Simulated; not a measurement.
# KIr6: one candidate of a structure search, part 4 of 4

The task: take a trial cell of KIr6 to zero force and stress.

DFT PBE, scalar-relativistic, plane waves, PAW. The steps go on from the part before.

### 6 Relaxation on the finer mesh

The end of the coarse run is made exact in the group found at a tolerance of 0.06 Å and reduced to its primitive cell.

input.yaml reads:

```yaml
crystal:
  lattice:
    - [2.6717243736, -3.7275033105, 0.0]
    - [2.6717243736, 3.7275033105, 0.0]
    - [0.0, 0.0, 7.14332702]
  atoms:
    - { symbol: K, position: [0.0, 0.0, 0.0] }
    - { symbol: Ir, position: [0.5, 0.5, 0.1864686215] }
    - { symbol: Ir, position: [0.5, 0.5, 0.8135313785] }
    - { symbol: Ir, position: [0.0, 0.5, 0.6700591382] }
    - { symbol: Ir, position: [0.5, 0.0, 0.3299408618] }
    - { symbol: Ir, position: [0.5, 0.0, 0.6700591382] }
    - { symbol: Ir, position: [0.0, 0.5, 0.3299408618] }
basis:
  ecutwfc: 420
kpoints:
  mp_grid: { grid: [10, 10, 6] }
hamiltonian:
  xc: pbe
scf:
  occupations: { method: gaussian, width: 0.1 }
output:
  forces: true
  stress: true
  eigenvalues: true
  write_density: true
  write_potential: true
  elf: true
  volumetric_format: npy
relax:
  adjacent_minimum: "off"
  f_tol: 0.01
  max_steps: 80
  cell: { stress_tol: 0.05 }
```

Launch:

```bash
$ dft run input.yaml --threads 1 --pin off --max-ram 2560MiB --backend cpu --events-out ev --progress --plain --runs-dir out
```

Log:

```text
Warning: RAYON_NUM_THREADS=1 ignored (pool sized by the plan → 1); use --threads N
Engine: dft, x86_64-unknown-linux-gnu
Pseudopotentials: kind: paw
Pseudopotential: K, paw, valence charge 9, recommended cutoff 420 eV (normal), K.paw
Pseudopotential: Ir, paw, valence charge 17, recommended cutoff 420 eV (normal), Ir.paw
Functional definition: PBE
  parameter kappa = 0.804
  parameter beta = 0.06672455060314922
  exchange = pbe_x(kappa = kappa, mu = beta*pi^2/3)
  correlation = pbe_c(beta = beta)
Crystal: 7 atoms, lattice volume = 142.279 Å³
Basis set: ecut = 420 eV, 2759 PW (Γ), exchange–correlation on 64×64×96 points (8 copies of the dense FFT grid, shifted against one another)
Bands: 67, of which v1, the nominal top of the filled ones, is band 56 counted from 1 (55 counted from 0)
Symmetry: 8 space group operations
Space group: Cmmm (ITA 65), of the structure as read, at distance tolerance 5.2e-5 Å
k-points: 124 of 600
Non-local potential: K, projectors of the file, l = 0: 3, l = 1: 2, l = 2: 2
Non-local potential: Ir, projectors of the file, l = 0: 3, l = 1: 2, l = 2: 2, l = 3: 1
PAW form: soft (Blöchl's): semilocal exchange-correlation on the pseudo side does not see the compensation charge
PAW one-centre angular grid: K, 110 points (default); XC on 64 Gauss nodes
PAW one-centre angular grid: Ir, 590 points (default); XC on 64 Gauss nodes
Initial density: superposition of atomic densities (neutral atoms: chi_scale 0, normalization atom), corrected by the library's trained network
Initial wavefunctions: pseudopotential atomic-orbital guess
Functional: x = pbe(κ = 0.804, μ = 0.2195149727645171), c = pbe(β = 0.06672455060314922)
SCF iter   1: F=—  HF=-73143.427322 eV  |F-HF|=—  |Δ(HF+E_count)|=         —  Δρ=1.64e-2  dr2=5.41e-1  ethr=1.77e-3  ⟨swp⟩=5.5  Hψ=29706  notcnv=0  defer=37
preconditioner: auto → LDOS  [metal: Δε(μ)=0.002 eV  Ē_g=6.461 eV  σ=0.100 eV  W_gap=0.01  n_scr=40 (ndim 8)  ℏωp=24.3 eV  f_vac=0.018  D(μ)=9.74/eV (n_scr^D=106)  β→1.0]
SCF iter   2: F=—  HF=-73143.385302 eV  |F-HF|=—  |Δ(HF+E_count)|=   4.20e-2  Δρ=6.73e-3  dr2=3.39e-2  ethr=4.87e-4  ⟨swp⟩=2.0  Hψ=10585  notcnv=0  defer=397
SCF iter   3: F=—  HF=-73143.375592 eV  |F-HF|=—  |Δ(HF+E_count)|=   9.71e-3  Δρ=1.96e-3  dr2=6.43e-3  ethr=3.05e-5  ⟨swp⟩=2.0  Hψ=13763  notcnv=0  defer=397
SCF iter   4: F=—  HF=-73143.374562 eV  |F-HF|=—  |Δ(HF+E_count)|=   1.03e-3  Δρ=5.18e-4  dr2=7.81e-4  ethr=5.79e-6  ⟨swp⟩=1.1  Hψ=8040  notcnv=0  defer=397
SCF iter   5: F=—  HF=-73143.374484 eV  |F-HF|=—  |Δ(HF+E_count)|=   7.79e-5  Δρ=1.26e-4  dr2=3.34e-5  ethr=7.04e-7  ⟨swp⟩=2.2  Hψ=10625  notcnv=0  defer=397
SCF iter   6: F=—  HF=-73143.374430 eV  |F-HF|=—  |Δ(HF+E_count)|=   5.40e-5  Δρ=2.55e-5  dr2=1.74e-6  ethr=3.01e-8  ⟨swp⟩=2.0  Hψ=11136  notcnv=0  defer=394
SCF iter   7: F=-73143.374430 eV  HF=-73143.374430 eV  |F-HF|=5.67e-8  |Δ(HF+E_count)|=   1.70e-7  Δρ=8.50e-6  dr2=6.73e-8  ethr=9.01e-11  ⟨swp⟩=10.8  Hψ=56715  notcnv=0
SCF 1 converged in 7 iterations: F = -73143.374430 eV  dr2 = 6.73e-8
relax step   1: F+E_penalty+E_count = -73143.37442964 eV  Δ(F+E_penalty+E_count) = +0.000e0 eV  max|allowed force component| = 1.487e-1 eV/Å  Δτ_max = 0.0000 Å  P = +0.202 GPa  Ω = 142.279 Å³  (7 SCF iters, dr2 threshold 1.00e-7 eV, accepted)
Crystal: 7 atoms, lattice volume = 143.052 Å³
Basis set: ecut = 420 eV, 2791 PW (Γ), exchange–correlation on 64×64×96 points (8 copies of the dense FFT grid, shifted against one another)
Initial density: handed on by an earlier stage of this run
Initial wavefunctions: those handed on with the density
iter 1 solved again at ethr=8.64e-6 eV; its pass at ethr=3.10e-3 eV (dr2=9.59e-3 eV) is discarded
SCF iter   1: F=—  HF=-73143.378497 eV  |F-HF|=—  |Δ(HF+E_count)|=         —  Δρ=1.86e-3  dr2=9.48e-3  ethr=8.64e-6  ⟨swp⟩=2.8  Hψ=32169  notcnv=0
preconditioner: auto → LDOS  [metal: Δε(μ)=0.004 eV  Ē_g=6.438 eV  σ=0.100 eV  W_gap=0.02  n_scr=40 (ndim 8)  ℏωp=24.2 eV  f_vac=0.015  D(μ)=9.59/eV (n_scr^D=104)  β→1.0]
SCF iter   2: F=—  HF=-73143.378104 eV  |F-HF|=—  |Δ(HF+E_count)|=   3.93e-4  Δρ=1.25e-3  dr2=3.72e-3  ethr=8.54e-6  ⟨swp⟩=2.0  Hψ=11690  notcnv=0
SCF iter   3: F=—  HF=-73143.377478 eV  |F-HF|=—  |Δ(HF+E_count)|=   6.25e-4  Δρ=3.69e-4  dr2=6.24e-4  ethr=3.35e-6  ⟨swp⟩=2.0  Hψ=12779  notcnv=0
SCF iter   4: F=—  HF=-73143.377341 eV  |F-HF|=—  |Δ(HF+E_count)|=   1.37e-4  Δρ=1.30e-4  dr2=4.20e-5  ethr=5.62e-7  ⟨swp⟩=2.2  Hψ=10871  notcnv=0
SCF iter   5: F=—  HF=-73143.377337 eV  |F-HF|=—  |Δ(HF+E_count)|=   4.55e-6  Δρ=2.97e-5  dr2=2.04e-6  ethr=3.78e-8  ⟨swp⟩=1.2  Hψ=8344  notcnv=0
SCF iter   6: F=-73143.377337 eV  HF=-73143.377337 eV  |F-HF|=5.52e-9  |Δ(HF+E_count)|=   1.10e-7  Δρ=5.00e-6  dr2=2.45e-8  ethr=6.31e-10  ⟨swp⟩=9.0  Hψ=53213  notcnv=0
SCF 2 converged in 6 iterations: F = -73143.377337 eV  dr2 = 2.45e-8
relax step   2: F+E_penalty+E_count = -73143.37733672 eV  Δ(F+E_penalty+E_count) = -2.907e-3 eV  max|allowed force component| = 2.406e-2 eV/Å  Δτ_max = 0.0191 Å  P = -0.264 GPa  Ω = 143.052 Å³  energy of the carried Pulay correction = -2.474e-4 eV  (6 SCF iters, dr2 threshold 7.00e-7 eV, accepted)
Crystal: 7 atoms, lattice volume = 142.748 Å³
Basis set: ecut = 420 eV, 2775 PW (Γ), exchange–correlation on 64×64×96 points (8 copies of the dense FFT grid, shifted against one another)
iter 1 solved again at ethr=2.29e-7 eV; its pass at ethr=3.10e-3 eV (dr2=2.54e-4 eV) is discarded
SCF iter   1: F=—  HF=-73143.377961 eV  |F-HF|=—  |Δ(HF+E_count)|=         —  Δρ=3.20e-4  dr2=2.26e-4  ethr=2.29e-7  ⟨swp⟩=2.6  Hψ=32492  notcnv=0
preconditioner: auto → LDOS  [metal: Δε(μ)=0.002 eV  Ē_g=6.450 eV  σ=0.100 eV  W_gap=0.01  n_scr=40 (ndim 8)  ℏωp=24.3 eV  f_vac=0.014  D(μ)=9.51/eV (n_scr^D=104)  β→1.0]
SCF iter   2: F=—  HF=-73143.377906 eV  |F-HF|=—  |Δ(HF+E_count)|=   5.47e-5  Δρ=2.37e-4  dr2=1.23e-4  ethr=2.04e-7  ⟨swp⟩=2.0  Hψ=12803  notcnv=0
SCF iter   3: F=—  HF=-73143.377883 eV  |F-HF|=—  |Δ(HF+E_count)|=   2.28e-5  Δρ=5.85e-5  dr2=1.39e-5  ethr=1.11e-7  ⟨swp⟩=2.0  Hψ=12298  notcnv=0
SCF iter   4: F=—  HF=-73143.377881 eV  |F-HF|=—  |Δ(HF+E_count)|=   1.81e-6  Δρ=2.09e-5  dr2=6.07e-7  ethr=1.25e-8  ⟨swp⟩=2.0  Hψ=11137  notcnv=0
SCF iter   5: F=-73143.377881 eV  HF=-73143.377881 eV  |F-HF|=3.61e-8  |Δ(HF+E_count)|=   9.52e-8  Δρ=5.30e-6  dr2=5.23e-8  ethr=2.98e-10  ⟨swp⟩=8.3  Hψ=50007  notcnv=0
SCF 3 converged in 5 iterations: F = -73143.377881 eV  dr2 = 5.23e-8
relax step   3: F+E_penalty+E_count = -73143.37788108 eV  Δ(F+E_penalty+E_count) = -5.444e-4 eV  max|allowed force component| = 2.122e-2 eV/Å  Δτ_max = 0.0012 Å  P = +0.049 GPa  Ω = 142.748 Å³  energy of the carried Pulay correction = -1.505e-4 eV  (5 SCF iters, dr2 threshold 3.30e-7 eV, accepted)
[... 9 lines left out ...]
relax step   4: F+E_penalty+E_count = -73143.37800599 eV  Δ(F+E_penalty+E_count) = -1.249e-4 eV  max|allowed force component| = 6.992e-3 eV/Å  Δτ_max = 0.0009 Å  P = +0.039 GPa  Ω = 142.742 Å³  energy of the carried Pulay correction = -1.485e-4 eV  (5 SCF iters, dr2 threshold 5.51e-8 eV, accepted)
[... 9 lines left out ...]
relax step   5: F+E_penalty+E_count = -73143.37804263 eV  Δ(F+E_penalty+E_count) = -3.664e-5 eV  max|allowed force component| = 9.272e-5 eV/Å  Δτ_max = 0.0006 Å  P = +0.009 GPa  Ω = 142.773 Å³  energy of the carried Pulay correction = -1.585e-4 eV  (5 SCF iters, dr2 threshold 1.86e-8 eV, accepted)
Initial wavefunctions: pseudopotential atomic-orbital guess (no wavefunctions were taken with the density)
iter 1 solved again at ethr=2.89e-7 eV; its pass at ethr=3.10e-3 eV (dr2=3.21e-4 eV) is discarded
SCF iter   1: F=—  HF=-73143.378125 eV  |F-HF|=—  |Δ(HF+E_count)|=         —  Δρ=7.80e-5  dr2=2.59e-7  ethr=2.89e-7  ⟨swp⟩=3.1  Hψ=47475  notcnv=0
eigensolver tolerance schedule: the retry pair's looser diagonalisation over-reported the residual by 1239.40 of it (diagonalisation noise at 0.13 of the residual, at the tolerance the schedule requests for it); recorded, not acted on — ethr = c·dr2/N_el stays at c = 1.0e-1
preconditioner: auto → LDOS  [metal: Δε(μ)=0.004 eV  Ē_g=6.448 eV  σ=0.100 eV  W_gap=0.02  n_scr=40 (ndim 8)  ℏωp=24.3 eV  f_vac=0.015  D(μ)=9.50/eV (n_scr^D=104)  β→1.0]
SCF iter   2: F=—  HF=-73143.378166 eV  |F-HF|=—  |Δ(HF+E_count)|=   4.05e-5  Δρ=5.87e-6  dr2=2.33e-8  ethr=2.33e-10  ⟨swp⟩=2.8  Hψ=15704  notcnv=0
SCF iter   3: F=—  HF=-73143.378166 eV  |F-HF|=—  |Δ(HF+E_count)|=   6.20e-9  Δρ=2.73e-6  dr2=8.64e-9  ethr=2.10e-11  ⟨swp⟩=2.1  Hψ=14941  notcnv=0
SCF iter   4: F=—  HF=-73143.378166 eV  |F-HF|=—  |Δ(HF+E_count)|=  3.35e-10  Δρ=9.81e-7  dr2=6.69e-10  ethr=7.78e-12  ⟨swp⟩=2.1  Hψ=11140  notcnv=0
SCF iter   5: F=—  HF=-73143.378166 eV  |F-HF|=—  |Δ(HF+E_count)|=  8.73e-11  Δρ=1.80e-7  dr2=9.72e-11  ethr=1.00e-12  ⟨swp⟩=2.1  Hψ=14352  notcnv=0
SCF iter   6: F=-73143.378166 eV  HF=-73143.378166 eV  |F-HF|=1.46e-11  |Δ(HF+E_count)|=  1.46e-11  Δρ=4.41e-8  dr2=2.81e-12  ethr=1.00e-12  ⟨swp⟩=5.4  Hψ=33198  notcnv=0
SCF 6 converged in 6 iterations: F = -73143.378166 eV  dr2 = 2.81e-12
relax step   6: F+E_penalty+E_count = -73143.37816585 eV  Δ(F+E_penalty+E_count) = -1.232e-4 eV  max|allowed force component| = 1.477e-4 eV/Å  Δτ_max = 0.0000 Å  P = +0.007 GPa  Ω = 142.773 Å³  stress off target by 1.01e-2 GPa  SCF on the basis re-selected at this cell (its energy is not comparable with the rows above)  (6 SCF iters)
basis re-selected at this cell: Δ(F+E_penalty+E_count) = -1.232e-4 eV, ΔP = -0.001 GPa vs the last step (what re-selecting the basis moved, of the pressure what is left beyond the Pulay correction that the steps carried, after the strain that the cell walked since its last selection, with what the two solves' SCF thresholds leave and, on support functions, any second-order correction that the steps lacked; it is no measure of the basis error at this ecutwfc). This SCF's stress stands 1.01e-2 GPa from its target on what of the cell is left free (relax.cell.stress_tol is 5.00e-2 GPa) and its largest allowed force component is 1.48e-4 eV/Å (relax.f_tol is 1.00e-2 eV/Å): within both
SCF converged after 6 iterations
Free energy (F): -73143.378166 eV
Harris-Foulkes:  -73143.378166 eV  (|F-HF|=1.46e-11)
Internal energy: -73143.330688 eV  (E = F + TS)
E sigma→0 (E₀):  -73143.354427 eV
Entropy (-TS):   -0.047478 eV (-6.783 meV/atom)
Fermi energy:    14.907359 eV
--- Per-component energies (eV) ---
  E_band       = -1509.553754
  E_kinetic    = 3977.455988
  E_local      = -11436.629798  (includes V_loc(G=0)·N_el)
  E_nonlocal   = 459.418324
  E_hartree    = 4432.741912
  E_xc         = -1732.681763
  E_vxc        = -1951.290490  (∫ρ·V_xc dr)
  E_paw        = -56124.588286  (= ΣΔE_a)
  E_vpaw       = -1423.991974  (= ΣTr[D̂ρ^β])
  E_aug_tail   = 0.000370  (compensation charges beyond the density's cutoff)
  E_ewald      = -12719.047435
  E_smearing   = -0.047478  (= −TS)
  E_closure    = -0.000000  (closes the sum)
  Σ components = -73143.378166   (vs F -73143.378166, Δ=0.00e0)
--- Forces (eV/Å), atoms counted from 1 ---
  atom   1  K     -0.00000000     0.00000000     0.00000000
  atom   2  Ir     0.00000000     0.00000000     0.00005722
  atom   3  Ir     0.00000000     0.00000000    -0.00005722
  atom   4  Ir     0.00000000     0.00000000     0.00014768
  atom   5  Ir     0.00000000    -0.00000000    -0.00014768
  atom   6  Ir     0.00000000     0.00000000     0.00014768
  atom   7  Ir     0.00000000     0.00000000    -0.00014768
  max |Σ_I F_I| component: 1.58e-30 eV/Å
--- Stress (GPa, compression-positive) ---
        0.009187       0.000000       0.000000
        0.000000       0.002487       0.000000
        0.000000       0.000000       0.010083
  P = ⅓ Tr σ = 0.0073 GPa (0.073 kbar)
--- Band table (eV; the first three rows and the last of 124) ---
  k-point 0: bands = ["-77.2421", "-77.2224", "-77.1426", "-77.1408", "-77.1001", "-77.0915", "-34.7302", "-34.6824", "-34.5017", "-34.4432", "-34.2908", "-34.2465", "-34.1684", "-34.0477", "-33.9920", "-33.9696", "-33.8448", "-33.8234", "-33.7574", "-33.7099", "-33.7001", "-33.6405", "-33.5897", "-33.5317", "-13.8048", "2.3906", "2.4641", "2.6054", "7.0151", "8.4739", "9.6622", "9.8963", "10.0042", "10.0470", "10.5361", "10.7451", "10.8742", "11.4121", "11.4524", "11.6168", "11.6435", "11.7819", "11.8494", "12.1130", "12.2127", "12.6773", "13.0224", "13.2035", "13.2626", "13.5309", "14.1136", "14.1953", "14.2548", "14.7659", "14.9121", "14.9800", "15.2613", "15.4454", "16.0388", "16.3591", "16.8634", "17.3314", "18.4840", "20.3853", "20.5009", "20.7212", "20.7371"]
  k-point 1: bands = ["-77.2410", "-77.2240", "-77.1417", "-77.1408", "-77.1005", "-77.0915", "-34.7284", "-34.6845", "-34.5011", "-34.4432", "-34.2889", "-34.2487", "-34.1716", "-34.0460", "-33.9937", "-33.9639", "-33.8479", "-33.8234", "-33.7557", "-33.7118", "-33.6990", "-33.6414", "-33.5885", "-33.5325", "-13.8048", "2.3907", "2.4613", "2.6057", "7.0906", "8.3874", "9.7129", "9.8981", "10.0602", "10.0996", "10.5633", "10.6597", "10.8235", "11.3705", "11.4182", "11.5939", "11.6430", "11.7644", "11.8376", "12.1610", "12.2229", "12.6132", "12.9704", "13.2138", "13.2271", "13.5319", "14.0509", "14.1544", "14.3058", "14.7636", "14.8809", "14.8978", "15.1780", "15.4465", "16.1453", "16.7367", "17.0792", "17.3222", "18.5113", "20.0655", "20.4292", "20.7478", "20.8740"]
  k-point 2: bands = ["-77.2378", "-77.2280", "-77.1408", "-77.1399", "-77.1013", "-77.0915", "-34.7241", "-34.6893", "-34.4999", "-34.4432", "-34.2843", "-34.2539", "-34.1777", "-34.0421", "-33.9975", "-33.9521", "-33.8550", "-33.8235", "-33.7517", "-33.7158", "-33.6967", "-33.6433", "-33.5861", "-33.5343", "-13.8048", "2.3910", "2.4557", "2.6064", "7.2837", "8.1738", "9.8489", "9.9016", "10.2076", "10.2202", "10.4164", "10.6685", "10.6872", "11.2015", "11.4299", "11.5196", "11.6456", "11.7280", "11.8147", "12.2447", "12.2929", "12.5137", "12.8851", "13.0317", "13.2652", "13.5570", "14.0052", "14.0543", "14.4346", "14.6715", "14.7807", "14.7826", "15.1263", "15.4544", "16.2888", "17.3038", "17.4964", "17.6679", "18.5549", "19.7683", "20.0936", "20.5371", "21.0314"]
  k-point 123: bands = ["-77.2168", "-77.2043", "-77.1680", "-77.1410", "-77.1183", "-77.0916", "-34.6094", "-34.4914", "-34.4844", "-34.4804", "-34.3643", "-34.1415", "-34.0632", "-34.0533", "-34.0379", "-33.9751", "-33.9665", "-33.8993", "-33.7779", "-33.7288", "-33.7052", "-33.6980", "-33.6394", "-33.5757", "-13.7996", "2.3463", "2.4957", "2.4992", "8.2690", "8.9199", "8.9913", "9.9334", "9.9704", "10.5233", "10.7204", "10.7595", "10.7955", "10.8082", "10.8240", "10.8933", "10.9209", "11.0518", "11.4432", "12.5356", "12.7563", "12.8713", "13.3175", "13.4293", "14.0957", "14.1609", "14.2296", "14.4243", "14.8987", "15.0400", "15.3229", "15.4002", "15.7891", "15.9208", "15.9944", "16.1918", "16.8222", "16.8333", "17.5205", "18.0410", "18.4634", "19.3207", "19.3627"]
--- Relaxed structure (5 steps of the walk, 5 accepted, 1 SCFs on fresh bases) ---
  F+E_penalty+E_count = -73143.37816585 eV   max|allowed force component| = 1.477e-4 eV/Å   (the final SCF, on the basis selected at the relaxed cell)
  cell:  # Å, volume = 142.7735 Å³
    - [2.675076388056426, -3.7535839834820894, 0.0]
    - [2.675076388056426, 3.7535839834820894, 0.0]
    - [0.0, 0.0, 7.109436863397443]
  atoms:
    - { symbol: K, position: [1.7718706806133262e-37, 2.3973005167812072e-36, -6.50478513193365e-21] }
    - { symbol: Ir, position: [0.5, 0.5, 0.18893891646840055] }
    - { symbol: Ir, position: [0.5, 0.5, 0.8110610835315994] }
    - { symbol: Ir, position: [0.0, 0.5, 0.6701985099015196] }
    - { symbol: Ir, position: [0.5, 0.0, 0.32980149009848014] }
    - { symbol: Ir, position: [0.5, 0.0, 0.6701985099015196] }
    - { symbol: Ir, position: [0.0, 0.5, 0.32980149009848014] }
```

Run time: 3.2 min. Hardware: 1 thread of INTEL XEON PLATINUM 8581C at 2.30GHz (Emerald Rapids), shared host; peak memory 0.99 GiB.

Step by step:

| step | energy from step 1 (eV/cell) | largest force component (eV/Å) | pressure (GPa) | volume (Å³) |
| --- | --- | --- | --- | --- |
| 1 | 0.0000 | 0.1487 | 0.20 | 142.28 |
| 2 | -0.0029 | 0.0241 | -0.26 | 143.05 |
| 3 | -0.0035 | 0.0212 | 0.05 | 142.75 |
| 4 | -0.0036 | 0.0070 | 0.04 | 142.74 |
| 5 | -0.0036 | 0.0001 | 0.01 | 142.77 |
| 6 | -0.0037 | 0.0001 | 0.01 | 142.77 |

Step 1 is the start. Step 6 repeats the geometry before it on a plane-wave basis chosen anew for that cell, so its energy need not be comparable with the rows above.

Lengths and angles in the start's conventional setting:

|  | before | after | change |
| --- | --- | --- | --- |
| a (Å) | 5.343 | 5.350 | +0.1 % |
| b (Å) | 7.455 | 7.507 | +0.7 % |
| c (Å) | 7.143 | 7.109 | -0.5 % |
| volume (Å³/atom) | 20.33 | 20.40 | +0.3 % |
| shortest distance (Å) | 2.430 | 2.420 | -0.4 % |
| space group (0.01 Å) | Cmmm | Cmmm | same |

The run keeps the 8 symmetry operations of the start, so it could not have lowered the symmetry.

The maps below are laid out on this run's own conventional cell (a, b, c = 5.350, 7.507, 7.109 Å).

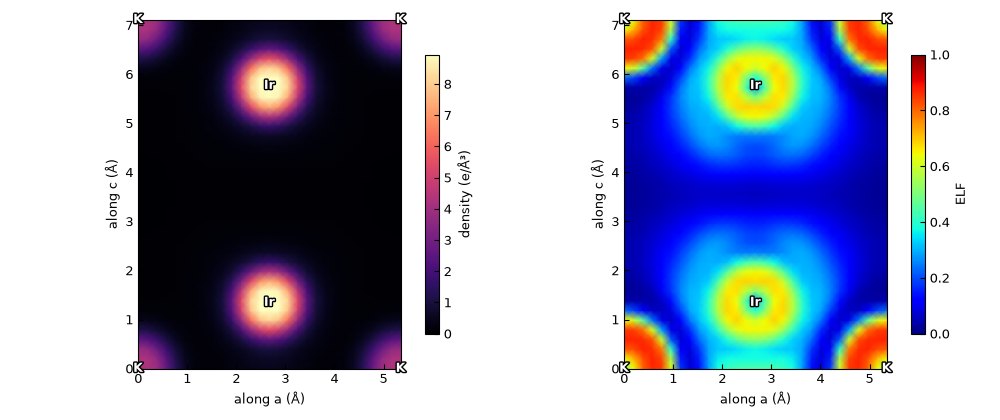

Density (left) and ELF (right) in a lattice plane of the grid's cell (edges 5.35 and 7.11 Å, at 0.000 of the third edge), which holds K and Ir. Only atoms in the plane are labelled. Both are smooth fields of the valence electrons: close to the nuclei they are not physical.

### 7 Outcome

What follows sums up all 4 parts. Changes of volume or cell count from the first structure of part 1.

| quantity | value |
| --- | --- |
| symmetry at the end (tolerance 0.05 Å) | space group Cmmm (No. 65) |
| conventional cell | a = 5.350 Å, b = 7.507 Å, c = 7.109 Å, α = 90.00°, β = 90.00°, γ = 90.00° |
| volume | 20.40 Å³/atom |
| energy over the elements | +0.90 eV/atom |
| gap on the mesh | none (metal) |

The space group Cmmm (No. 65) is kept, and the volume per atom shrinks by 30.8 % from the first guess. With a positive formation energy it can't be a ground state. No finished test with a distortion of lower symmetry is shown, so the end may be a saddle point. The runs treat Ir without spin-orbit coupling. Other magnetic orders were not searched.
